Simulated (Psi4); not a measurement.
# SCAN/def2-TZVPPD (density fitting, sweep point 5) run of C2H5N (ethanimine)

What is the vertical ionisation energy of C2H5N (ethanimine) at SCAN/def2-TZVPPD (density fitting, sweep point 5)? 

The calculation is run with Psi4 1.11.

### Step 1. The system as given

The species is C2H5N (8 atoms), meant as a singlet with charge 0. SMILES: `[H]/N=C\C`. The shape is that of a PBE0-D4/def2-TZVP optimisation.

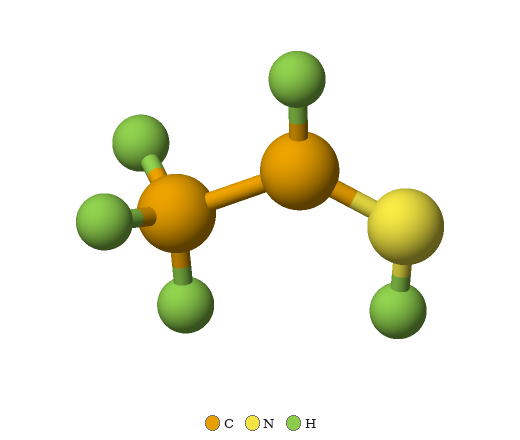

The structure, seen from a chosen angle (carbon amber, nitrogen yellow, hydrogen green).

### Step 2. A single-point energy at SCAN/def2-TZVPPD (density fitting, sweep point 5)

File job.dat:

```
memory 1.6 GB

molecule m {
  0 1
  C     -0.471200     0.591900    -0.316000
  C      0.663100    -0.171000     0.284300
  N      0.697800    -1.395000     0.593600
  H     -0.168400     1.032800    -1.270700
  H     -1.342300    -0.045400    -0.480200
  H     -0.756700     1.422800     0.336400
  H      1.571900     0.409700     0.476500
  H     -0.194200    -1.845700     0.376100
  symmetry c1
}

set {
  basis def2-TZVPPD
  puream true
  scf_type df
  dft_radial_points 99
  dft_spherical_points 590
}

E, wfn = energy("scan", return_wfn=True)
```

Run with:

```sh
psi4 -n 1 job.dat job.out
```

job.out:

```text
[...]
  Running in c1 symmetry.
[...]
  Nuclear repulsion =   71.159683989324563
[...]
  Multiplicity = 1
[...]
  Nalpha       = 12
  Nbeta        = 12
[...]
    Number of basis functions: 196
[...]
   @DF-RKS iter   1:  -133.53610376936217   -1.99926e-01   4.66702e-03 DIIS/ADIIS
[...]
   @DF-RKS iter   9:  -133.94057215712269   -8.25117e-08   4.65662e-07 DIIS
[...]
    Orbital Energies [Eh]
    ---------------------
    Doubly Occupied:
       1A    -14.138971     2A    -10.082928     3A    -10.042879
       4A     -0.872114     5A     -0.705571     6A     -0.559147
       7A     -0.436589     8A     -0.420319     9A     -0.405723
      10A     -0.355353    11A     -0.290060    12A     -0.234356
[...]
  @DF-RKS Final Energy:  -133.94057215712269
   => Energetics <=
    Nuclear Repulsion Energy =             71.1596839893245630
    One-Electron Energy =                -320.3215109006359853
    Two-Electron Energy =                 134.7727800552152075
    DFT Exchange-Correlation Energy =     -19.5515253010264729
    Empirical Dispersion Energy =           0.0000000000000000
    VV10 Nonlocal Energy =                  0.0000000000000000
    Total Energy =                       -133.9405721571226877
[...]
 Multipole Moments:
 ------------------------------------------------------------------------------------
     Multipole            Electronic (a.u.)      Nuclear  (a.u.)        Total (a.u.)
 ------------------------------------------------------------------------------------
 L = 1.  Multiply by 2.5417464519 to convert [e a0] to [Debye]
 Dipole X            :          1.4373263           -2.0525805           -0.6152542
 Dipole Y            :         -1.6806740            2.3867711            0.7060971
 Dipole Z            :          0.9336588           -1.3301061           -0.3964472
 Magnitude           :                                                    1.0169962
[...]
```

Wall time 2.3 min (1 thread of Intel Xeon Platinum 8375C at 2.90GHz (Ice Lake), shared host); peak memory 1.3 GiB.

### Step 3. The doublet cation at the same level

File input.dat:

```
memory 1600 MB

molecule {
  1 2
  C     -0.471200     0.591900    -0.316000
  C      0.663100    -0.171000     0.284300
  N      0.697800    -1.395000     0.593600
  H     -0.168400     1.032800    -1.270700
  H     -1.342300    -0.045400    -0.480200
  H     -0.756700     1.422800     0.336400
  H      1.571900     0.409700     0.476500
  H     -0.194200    -1.845700     0.376100
  symmetry c1
}

set reference uks
set puream true
set scf_type df
set dft_radial_points 99
set dft_spherical_points 590
set maxiter 150

energy('scan/def2-TZVPPD')
```

Run with:

```sh
psi4 -i input.dat -o output.dat -n 1
```

output.dat:

```text
[...]
  Running in c1 symmetry.
[...]
  Nuclear repulsion =   71.159683989324563
[...]
  Multiplicity = 2
[...]
  Nalpha       = 12
  Nbeta        = 11
[...]
    Number of basis functions: 196
[...]
   @DF-UKS iter   1:  -133.35637971925979   -2.02022e-02   3.47481e-03 ADIIS/DIIS
[...]
   @DF-UKS iter  11:  -133.57776078121069   -1.04002e-07   3.61286e-07 DIIS
[...]
   @S^2 Observed:                7.621367817E-01
[...]
    Orbital Energies [Eh]
    ---------------------
    Alpha Occupied:
       1A    -14.522105     2A    -10.385839     3A    -10.290820
       4A     -1.205578     5A     -0.969541     6A     -0.854126
       7A     -0.724732     8A     -0.722913     9A     -0.653349
      10A     -0.606332    11A     -0.589629    12A     -0.586657
    Alpha Virtual:
      13A     -0.321270    14A     -0.170944    15A     -0.136552
      16A     -0.110195    17A     -0.096596    18A     -0.083085
      19A     -0.054501    20A     -0.052741    21A     -0.045455
      22A     -0.014537    23A      0.010925    24A      0.012343
      25A      0.022441    26A      0.032267    27A      0.055129
[...]
  @DF-UKS Final Energy:  -133.57776078121069
   => Energetics <=
    Nuclear Repulsion Energy =             71.1596839893245630
    One-Electron Energy =                -313.4365763998985130
    Two-Electron Energy =                 127.9251898623277128
    DFT Exchange-Correlation Energy =     -19.2260582329644372
    Empirical Dispersion Energy =           0.0000000000000000
    VV10 Nonlocal Energy =                  0.0000000000000000
    Total Energy =                       -133.5777607812106851
[...]
 Multipole Moments:
 ------------------------------------------------------------------------------------
     Multipole            Electronic (a.u.)      Nuclear  (a.u.)        Total (a.u.)
 ------------------------------------------------------------------------------------
 L = 1.  Multiply by 2.5417464519 to convert [e a0] to [Debye]
 Dipole X            :          1.8417111           -2.0525805           -0.2108693
 Dipole Y            :         -2.2717335            2.3867711            0.1150376
 Dipole Z            :          1.2249608           -1.3301061           -0.1051453
 Magnitude           :                                                    0.2622119
[...]
```

Wall time 4 min (1 thread of Intel Xeon Platinum 8375C at 2.90GHz (Ice Lake), shared host); peak memory 1.3 GiB.

### Step 4. Outcome

At SCAN/def2-TZVPPD (density fitting, sweep point 5):

```
                                          quantity          value
                       singlet C2H5N: total energy  -133.94057 Eh
                      singlet C2H5N: dipole moment         2.58 D
                        singlet C2H5N: HOMO energy       -6.38 eV
                        singlet C2H5N: LUMO energy       -0.91 eV
                      singlet C2H5N: HOMO–LUMO gap        5.47 eV
                      doublet cation: total energy  -133.57776 Eh
doublet cation: HOMO energy (highest over α and β)      -15.60 eV
 doublet cation: LUMO energy (lowest over α and β)      -13.12 eV
                              doublet cation: ⟨S²⟩          0.762
vertical ionisation energy (to the doublet cation)       9.873 eV
```

What this shows: The vertical ionisation energy comes to 9.87 eV (228 kcal/mol). −ε(HOMO) before ionisation, 6.38 eV, is 3.50 eV below this ionisation energy.
